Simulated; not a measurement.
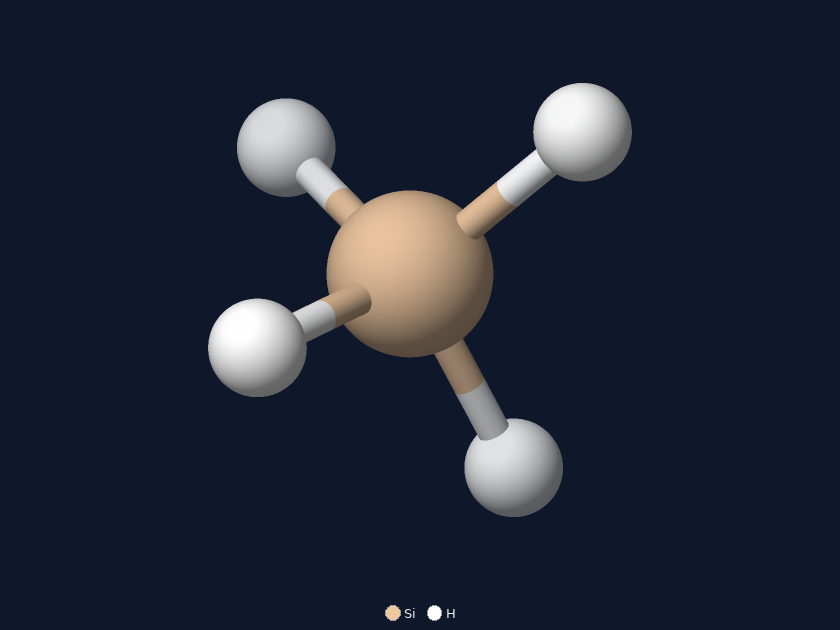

Computed geometry: PBE0-D4/def2-TZVP optimisation. No frequency run is at hand to confirm it as a minimum.

Identify the structure.

Formula SiH₄. The point group is Td. Coordination: 1 Si tetrahedral.

The PBE0-D4/def2-TZVP relaxation behind this (5 atoms in its input) took 0.95 s on 2 threads of Arm Neoverse V2. The host was shared, and the program was a development build.
